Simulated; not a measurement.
# ScAlB4 (built on the sites of a database entry of ScB2): a soft mode frozen in, part 2 of 3

Wanted: the energy along a soft mode of ScAlB4 (built on the sites of a database entry of ScB2) and the structure at the end.

DFT LDA, scalar-relativistic, plane waves, PAW.

So far, highest frequency on the path or at a solved wavevector (cm⁻¹): step 2 (response at finite wavevector) 744. Also lowest frequency on the path (cm⁻¹): step 2 -322.

The structure was built from a prototype and need not be the compound's stable phase.

**4. The mode frozen in, largest atomic shift 0.32 Å**

The atoms are moved along the unstable eigenvector, the largest shift by 0.32 Å, with the cell fixed.

File input.yaml:

```yaml
crystal:
  lattice:
    - [0.0, -2.9945439792, -2.9945439792]
    - [0.0, 2.9945439792, -2.9945439792]
    - [5.9890879585, 0.0, 0.0]
  atoms:
    - { symbol: Sc, position: [0.040330533, 0.5, 0.75] }
    - { symbol: Sc, position: [0.459669467, 0.0, 0.25] }
    - { symbol: Al, position: [0.5281832864, 0.5, 0.5] }
    - { symbol: Al, position: [-0.0281832864, 0.0, 0.0] }
    - { symbol: B, position: [0.1376877817, 0.5, 0.1488986744] }
    - { symbol: B, position: [0.7880568859, 0.0, 0.6382289917] }
    - { symbol: B, position: [0.7119431141, 0.5, 0.1382289917] }
    - { symbol: B, position: [0.3623122183, 0.0, 0.6488986744] }
    - { symbol: B, position: [0.5624025435, 0.7871276662, 0.8564361669] }
    - { symbol: B, position: [-0.0624025435, 0.2871276662, 0.3564361669] }
    - { symbol: B, position: [0.5624025435, 0.2128723338, 0.8564361669] }
    - { symbol: B, position: [-0.0624025435, 0.7128723338, 0.3564361669] }
kpoints:
  mp_grid: { grid: [8, 8, 6] }
hamiltonian:
  xc: lda
scf:
  occupations: { method: methfessel_paxton, width: 0.2 }
output:
  forces: true
  stress: true
  eigenvalues: true
```

Launch:

```sh
dft run input.yaml --threads 8 --pin off --max-ram 14336MiB --backend cpu --events-out ev --progress --plain --runs-dir out
```

Numbers of over 12 decimals in the logs are rounded to 6 here.

The log of the run:

```text
[...]
Crystal: 12 atoms, lattice volume = 107.412 Å³
Basis set: ecut = 420 eV, 2101 PW (Γ)
Bands: 38, of which v1, the nominal top of the filled ones, is band 26 counted from 1 (25 counted from 0)
Symmetry: 4 space group operations
[...]
k-points: 100 of 384 (time reversal used)
[...]
k-point 0: bands = [... 22 lower, 9.3740, 9.3979, 10.9211, 11.5702, 12.5864, 13.7039, 13.9742, 14.7557, ... 8 higher]
  k-point 1: bands = [... 22 lower, 9.5499, 9.7697, 10.7850, 11.8863, 12.3441, 13.4324, 13.9708, 14.8209, ... 8 higher]
  k-point 2: bands = [... 22 lower, 10.0891, 10.1974, 10.6877, 12.1095, 12.3919, 12.5725, 14.0134, 14.9792, ... 8 higher]
  k-point 99: bands = [... 22 lower, 11.2445, 11.2445, 11.9841, 11.9841, 13.9969, 13.9969, 14.6833, 14.6833, ... 8 higher]
[key lines of the parts left out:]
SCF converged after 6 iterations
Free energy (F): -6397.663969 eV
Fermi energy:    12.308584 eV
P = ⅓ Tr σ = 4.1472 GPa (41.472 kbar)
```

The job ended after 8.8 s (8 threads of Arm Neoverse N1, shared host; peak memory 0.66 GiB).

Numbers from this step:

* pressure: 4.147 GPa
* energy from the undistorted cell: -22.97 meV/atom

The energy, extrapolated to zero smearing, is -22.97 meV/atom against the undistorted cell.

The run ends at a pressure of 4.15 GPa, with forces up to 0.84 eV/Å.

**5. Energy along the mode, all amplitudes (two of the runs are shown above)**

An imaginary frequency means negative curvature, so the energy should fall and then rise again as anharmonic terms take over.

This step gave:

```
depth at the lowest point sampled  : 22.97 meV/atom
largest atomic shift at that point : 0.32 Å
```

The energy from the parent by largest atomic shift:

| largest atomic shift (Å) | energy from the parent (meV/atom) |
| --- | --- |
| 0.000 | 0 |
| 0.040 | -0.811 |
| 0.080 | -3.19 |
| 0.140 | -8.83 |
| 0.220 | -17.7 |
| 0.320 | -23.0 |
| 0.450 | 1.50 |
| 0.600 | 114 |

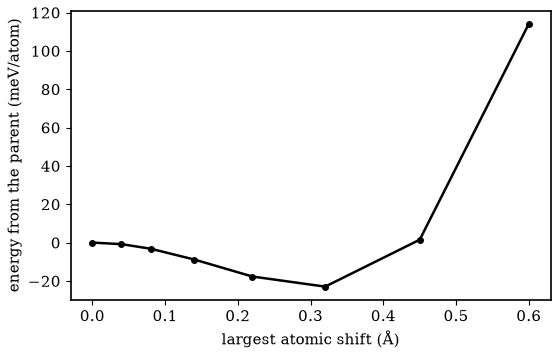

Energy from the parent, plotted against largest atomic shift.

Displacement at unit largest shift by atom:

| atom | x (Å) | y (Å) | z (Å) | size |
| --- | --- | --- | --- | --- |
| Sc1 | 0.00 | -0.38 | -0.38 | 0.53 |
| Sc2 | 0.00 | 0.38 | 0.38 | 0.53 |
| Al3 | 0.00 | -0.26 | -0.26 | 0.37 |
| Al4 | 0.00 | 0.26 | 0.26 | 0.37 |
| B5 | 0.10 | 0.70 | 0.70 | 1.00 |
| B6 | -0.10 | -0.70 | -0.70 | 1.00 |
| B7 | -0.10 | 0.70 | 0.70 | 1.00 |
| B8 | 0.10 | -0.70 | -0.70 | 1.00 |
| B9 | 0.00 | -0.58 | -0.58 | 0.83 |
| B10 | 0.00 | 0.58 | 0.58 | 0.83 |
| B11 | 0.00 | -0.58 | -0.58 | 0.83 |
| B12 | 0.00 | 0.58 | 0.58 | 0.83 |

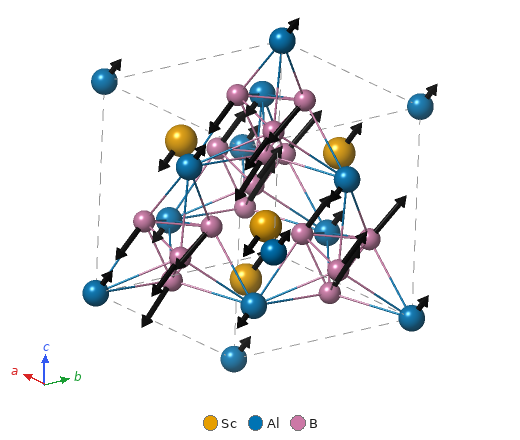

Displacement at unit largest shift as arrows, the longest 1.00 Å. Bonds to atoms that aren't drawn are left out. Some periodic images of atoms are drawn too.

The lowest of the steps tried is at 0.32 Å, 23.0 meV/atom below the parent; the bottom of the well need not coincide with a step.

**6. Relaxing from the distorted cell**

Starting from the lowest point found, all atoms and the cell are let go, so that strain and other modes of the same symmetry can join in.

Changes to input.yaml since step 4:

```diff
@@ -28 +28,10 @@
   eigenvalues: true
+  write_density: true
+  write_potential: true
+  elf: true
+  volumetric_format: npy
+relax:
+  adjacent_minimum: "off"
+  f_tol: 0.002
+  max_steps: 120
+  cell: { stress_tol: 0.03 }
```

The log of the run:

```text
[...]
Crystal: 12 atoms, lattice volume = 107.412 Å³
Basis set: ecut = 420 eV, 2101 PW (Γ)
Bands: 38, of which v1, the nominal top of the filled ones, is band 26 counted from 1 (25 counted from 0)
Symmetry: 4 space group operations
[...]
k-points: 100 of 384 (time reversal used)
[...]
SCF iter   1: F=—  HF=-6397.698381 eV  |F-HF|=—  |Δ(HF+E_count)|=         —  Δρ=8.35e-3  dr2=1.13e-1  ethr=1.77e-3  ⟨swp⟩=5.9  Hψ=18014  notcnv=0
[...]
SCF iter   6: F=-6397.663969 eV  HF=-6397.663969 eV  |F-HF|=8.44e-9  |Δ(HF+E_count)|=   1.15e-7  S|Δr|=    0.00e0  Δρ=3.70e-6  dr2=1.35e-8  ethr=1.92e-10  ⟨swp⟩=13.9  Hψ=24783  notcnv=0
SCF 1 converged in 6 iterations: F = -6397.663969 eV  dr2 = 1.35e-8
[...]
relax step   1: F+E_penalty+E_count = -6397.66396924 eV  Δ(F+E_penalty+E_count) = +0.000e0 eV  max|allowed force component| = 6.199e-1 eV/Å  Δτ_max = 0.0000 Å  P = +4.147 GPa  Ω = 107.412 Å³  (6 SCF iters, dr2 threshold 1.00e-7 eV, accepted)
[... from here on, the SCF cycles and remarks between the steps are left out ...]
relax step   2: F+E_penalty+E_count = -6398.18266900 eV  Δ(F+E_penalty+E_count) = -5.187e-1 eV  max|allowed force component| = 7.629e-1 eV/Å  Δτ_max = 0.0658 Å  P = +0.172 GPa  Ω = 109.783 Å³  energy of the carried Pulay correction = -3.127e-3 eV  (5 SCF iters, dr2 threshold 1.20e-6 eV, accepted)
relax step   3: F+E_penalty+E_count = -6398.82839934 eV  Δ(F+E_penalty+E_count) = -6.457e-1 eV  max|allowed force component| = 8.722e-1 eV/Å  Δτ_max = 0.0699 Å  P = -2.122 GPa  Ω = 111.357 Å³  energy of the carried Pulay correction = -5.165e-3 eV  (5 SCF iters, dr2 threshold 1.20e-6 eV, accepted)
relax step   4: F+E_penalty+E_count = -6399.53325948 eV  Δ(F+E_penalty+E_count) = -7.049e-1 eV  max|allowed force component| = 1.035e0 eV/Å  Δτ_max = 0.0725 Å  P = -3.067 GPa  Ω = 112.370 Å³  energy of the carried Pulay correction = -6.461e-3 eV  (5 SCF iters, dr2 threshold 1.20e-6 eV, accepted)
relax step   5: F+E_penalty+E_count = -6400.38490793 eV  Δ(F+E_penalty+E_count) = -8.516e-1 eV  max|allowed force component| = 7.772e-1 eV/Å  Δτ_max = 0.0827 Å  P = -0.691 GPa  Ω = 111.537 Å³  energy of the carried Pulay correction = -5.396e-3 eV  (5 SCF iters, dr2 threshold 1.20e-6 eV, accepted)
relax step   6: F+E_penalty+E_count = -6401.07888255 eV  Δ(F+E_penalty+E_count) = -6.940e-1 eV  max|allowed force component| = 7.684e-1 eV/Å  Δτ_max = 0.2000 Å  P = +1.031 GPa  Ω = 112.293 Å³  energy of the carried Pulay correction = -6.363e-3 eV  (6 SCF iters, dr2 threshold 1.20e-6 eV, accepted)
relax step   7: F+E_penalty+E_count = -6400.60362289 eV  Δ(F+E_penalty+E_count) = +4.753e-1 eV  max|allowed force component| = 3.724e0 eV/Å  Δτ_max = 0.1591 Å  P = +6.374 GPa  Ω = 113.085 Å³  energy of the carried Pulay correction = -7.369e-3 eV  (7 SCF iters, dr2 threshold 1.20e-6 eV, rejected (line search))
relax step   8: F+E_penalty+E_count = -6401.31859796 eV  Δ(F+E_penalty+E_count) = -2.397e-1 eV  max|allowed force component| = 5.188e-1 eV/Å  Δτ_max = 0.0339 Å  P = -0.571 GPa  Ω = 113.281 Å³  energy of the carried Pulay correction = -7.617e-3 eV  (10 SCF iters, accepted)
relax step   9: F+E_penalty+E_count = -6401.58153549 eV  Δ(F+E_penalty+E_count) = -2.629e-1 eV  max|allowed force component| = 4.585e-1 eV/Å  Δτ_max = 0.0534 Å  P = +0.016 GPa  Ω = 113.667 Å³  energy of the carried Pulay correction = -8.103e-3 eV  (6 SCF iters, dr2 threshold 1.20e-6 eV, accepted)
relax step  10: F+E_penalty+E_count = -6401.61182420 eV  Δ(F+E_penalty+E_count) = -3.029e-2 eV  max|allowed force component| = 8.435e-1 eV/Å  Δτ_max = 0.0644 Å  P = +2.168 GPa  Ω = 113.248 Å³  energy of the carried Pulay correction = -7.575e-3 eV  (5 SCF iters, dr2 threshold 1.20e-6 eV, accepted)
relax step  11: F+E_penalty+E_count = -6401.71126293 eV  Δ(F+E_penalty+E_count) = -9.944e-2 eV  max|allowed force component| = 3.470e-1 eV/Å  Δτ_max = 0.0268 Å  P = -0.284 GPa  Ω = 113.818 Å³  energy of the carried Pulay correction = -8.294e-3 eV  (5 SCF iters, dr2 threshold 1.20e-6 eV, accepted)
relax step  12: F+E_penalty+E_count = -6401.76454921 eV  Δ(F+E_penalty+E_count) = -5.329e-2 eV  max|allowed force component| = 2.137e-1 eV/Å  Δτ_max = 0.0625 Å  P = +0.628 GPa  Ω = 112.540 Å³  energy of the carried Pulay correction = -6.678e-3 eV  (5 SCF iters, dr2 threshold 1.20e-6 eV, accepted)
relax step  13: F+E_penalty+E_count = -6401.82803481 eV  Δ(F+E_penalty+E_count) = -6.349e-2 eV  max|allowed force component| = 1.537e-1 eV/Å  Δτ_max = 0.1221 Å  P = -0.217 GPa  Ω = 112.279 Å³  energy of the carried Pulay correction = -6.345e-3 eV  (5 SCF iters, dr2 threshold 1.20e-6 eV, accepted)
relax step  14: F+E_penalty+E_count = -6401.87403591 eV  Δ(F+E_penalty+E_count) = -4.600e-2 eV  max|allowed force component| = 1.991e-1 eV/Å  Δτ_max = 0.1068 Å  P = +0.482 GPa  Ω = 111.603 Å³  energy of the carried Pulay correction = -5.481e-3 eV  (5 SCF iters, dr2 threshold 1.20e-6 eV, accepted)
[...]
relax step  18: F+E_penalty+E_count = -6402.00626689 eV  Δ(F+E_penalty+E_count) = -6.749e-2 eV  max|allowed force component| = 1.130e-1 eV/Å  Δτ_max = 0.0383 Å  P = -0.184 GPa  Ω = 113.101 Å³  energy of the carried Pulay correction = -7.389e-3 eV  (5 SCF iters, dr2 threshold 1.20e-6 eV, accepted)
relax step  19: F+E_penalty+E_count = -6402.00704184 eV  Δ(F+E_penalty+E_count) = -7.749e-4 eV  max|allowed force component| = 1.455e-1 eV/Å  Δτ_max = 0.0079 Å  P = +0.026 GPa  Ω = 112.921 Å³  energy of the carried Pulay correction = -7.162e-3 eV  (5 SCF iters, dr2 threshold 9.18e-7 eV, accepted)
relax step  20: F+E_penalty+E_count = -6402.00853635 eV  Δ(F+E_penalty+E_count) = -1.495e-3 eV  max|allowed force component| = 3.849e-2 eV/Å  Δτ_max = 0.0088 Å  P = -0.159 GPa  Ω = 113.151 Å³  energy of the carried Pulay correction = -7.452e-3 eV  (5 SCF iters, dr2 threshold 1.20e-6 eV, accepted)
relax step  21: F+E_penalty+E_count = -6402.00922508 eV  Δ(F+E_penalty+E_count) = -6.887e-4 eV  max|allowed force component| = 8.283e-3 eV/Å  Δτ_max = 0.0031 Å  P = -0.009 GPa  Ω = 113.051 Å³  energy of the carried Pulay correction = -7.326e-3 eV  (4 SCF iters, dr2 threshold 6.00e-7 eV, accepted)
relax step  22: F+E_penalty+E_count = -6402.00922743 eV  Δ(F+E_penalty+E_count) = -2.352e-6 eV  max|allowed force component| = 2.398e-3 eV/Å  Δτ_max = 0.0017 Å  P = -0.009 GPa  Ω = 113.077 Å³  energy of the carried Pulay correction = -7.358e-3 eV  (5 SCF iters, dr2 threshold 1.54e-8 eV, accepted)
relax step  23: F+E_penalty+E_count = -6402.00924687 eV  Δ(F+E_penalty+E_count) = -1.944e-5 eV  max|allowed force component| = 7.000e-4 eV/Å  Δτ_max = 0.0004 Å  P = -0.003 GPa  Ω = 113.064 Å³  energy of the carried Pulay correction = -7.343e-3 eV  (5 SCF iters, accepted)
relax step  24: F+E_penalty+E_count = -6402.03753219 eV  Δ(F+E_penalty+E_count) = -2.829e-2 eV  max|allowed force component| = 2.505e-3 eV/Å  Δτ_max = 0.0000 Å  P = +0.269 GPa  Ω = 113.064 Å³  stress off target by 5.88e-1 GPa  SCF on the basis re-selected at this cell (its energy is not comparable with the rows above)  (5 SCF iters)
relax step  25: F+E_penalty+E_count = -6402.03781301 eV  Δ(F+E_penalty+E_count) = -2.808e-4 eV  max|allowed force component| = 5.823e-3 eV/Å  Δτ_max = 0.0057 Å  P = +0.022 GPa  Ω = 113.256 Å³  energy of the carried Pulay correction = -2.628e-4 eV  (4 SCF iters, dr2 threshold 8.64e-7 eV, accepted)
relax step  26: F+E_penalty+E_count = -6402.03777151 eV  Δ(F+E_penalty+E_count) = +4.150e-5 eV  max|allowed force component| = 6.402e-3 eV/Å  Δτ_max = 0.0015 Å  P = -0.020 GPa  Ω = 113.290 Å³  energy of the carried Pulay correction = -3.046e-4 eV  (5 SCF iters, dr2 threshold 1.06e-8 eV, accepted)
relax step  27: F+E_penalty+E_count = -6402.03780747 eV  Δ(F+E_penalty+E_count) = -3.596e-5 eV  max|allowed force component| = 6.168e-4 eV/Å  Δτ_max = 0.0009 Å  P = +0.005 GPa  Ω = 113.276 Å³  energy of the carried Pulay correction = -2.866e-4 eV  (5 SCF iters, dr2 threshold 3.63e-9 eV, accepted)
relax step  28: F+E_penalty+E_count = -6402.03809309 eV  Δ(F+E_penalty+E_count) = -2.856e-4 eV  max|allowed force component| = 6.550e-4 eV/Å  Δτ_max = 0.0000 Å  P = +0.005 GPa  Ω = 113.276 Å³  stress off target by 1.20e-2 GPa  SCF on the basis re-selected at this cell (its energy is not comparable with the rows above)  (3 SCF iters)
[...]
SCF converged after 3 iterations
[...]
Free energy (F): -6402.038093 eV
[...]
Internal energy: -6402.038541 eV  (E = F + TS)
E sigma→0 (E₀):  -6402.038205 eV
Entropy (-TS):   0.000448 eV (0.037 meV/atom)
Fermi energy:    11.980495 eV
[...]
--- Forces (eV/Å), atoms counted from 1 ---
  atom   1  Sc    -0.00008630     0.00007564     0.00007564
  atom   2  Sc    -0.00008630    -0.00007564    -0.00007564
  atom   3  Al    -0.00012573    -0.00007352    -0.00007352
  atom   4  Al    -0.00012573     0.00007352     0.00007352
  atom   5  B      0.00005515    -0.00013844    -0.00013844
  atom   6  B      0.00065385     0.00031305     0.00031305
  atom   7  B      0.00065385    -0.00031305    -0.00031305
  atom   8  B      0.00005515     0.00013844     0.00013844
  atom   9  B     -0.00025203     0.00002815     0.00018152
  atom  10  B     -0.00025203    -0.00018152    -0.00002815
  atom  11  B     -0.00025203     0.00018152     0.00002815
  atom  12  B     -0.00025203    -0.00002815    -0.00018152
  max |Σ_I F_I| component: 1.42e-5 eV/Å
--- Stress (GPa, compression-positive) ---
       -0.002930       0.000000       0.000000
        0.000000       0.009255      -0.002717
        0.000000      -0.002717       0.009255
  P = ⅓ Tr σ = 0.0052 GPa (0.052 kbar)
--- Band table (eV; the first three rows and the last of 100) ---
  k-point 0: bands = [... 22 lower, 9.4642, 9.7879, 10.2355, 10.5821, 12.0452, 12.9316, 13.3402, 13.9282, ... 8 higher]
  k-point 1: bands = [... 22 lower, 9.1204, 9.7300, 10.3063, 10.9465, 12.1194, 13.0488, 13.5829, 14.0058, ... 8 higher]
  k-point 2: bands = [... 22 lower, 8.7429, 9.4846, 10.7144, 11.8767, 12.4996, 12.7570, 13.7273, 13.9188, ... 8 higher]
  k-point 99: bands = [... 22 lower, 9.8413, 9.8413, 10.9815, 10.9815, 12.5844, 12.5844, 12.7670, 12.7670, ... 8 higher]
--- Relaxed structure (26 steps of the walk, 25 accepted, 2 SCFs on fresh bases) ---
  F+E_penalty+E_count = -6402.03809309 eV   max|allowed force component| = 6.550e-4 eV/Å   (the final SCF, on the basis selected at the relaxed cell)
  cell:  # Å, volume = 113.2758 Å³
    - [0, -3.282477, -3.282477]
    - [0, 3.098294, -3.098294]
    - [5.569070, 0, 0]
  atoms:
    - { symbol: Sc, position: [0.095697, 0.500000, 0.723535] }
    - { symbol: Sc, position: [0.404303, -8.326672684688674e-17, 0.223535] }
    - { symbol: Al, position: [0.575522, 0.500000, 0.465387] }
    - { symbol: Al, position: [-0.075522, 0.0, -0.034613] }
    - { symbol: B, position: [0.100289, 0.500000, 0.275431] }
    - { symbol: B, position: [0.717830, 0.0, 0.588298] }
    - { symbol: B, position: [0.782170, 0.500000, 0.088298] }
    - { symbol: B, position: [0.399711, 0.0, 0.775431] }
    - { symbol: B, position: [0.603805, 0.689651, 0.848674] }
    - { symbol: B, position: [-0.103805, 0.189651, 0.348674] }
    - { symbol: B, position: [0.603805, 0.310349, 0.848674] }
    - { symbol: B, position: [-0.103805, 0.810349, 0.348674] }
```

Run time: 5.6 min. Hardware: 8 threads; peak memory 0.77 GiB; 44 min of CPU time.

[end of part 2 of 3]

[Logs are printed without paths, hosts, clocks, repeated set-up lines and the standing remarks that a program may print on its own settings, such as how far it seeks lower states.]

[Hosts, paths, dates, database ids (printed as entryN), source tags and the programs' standing remarks are cut or masked in the printed files.]
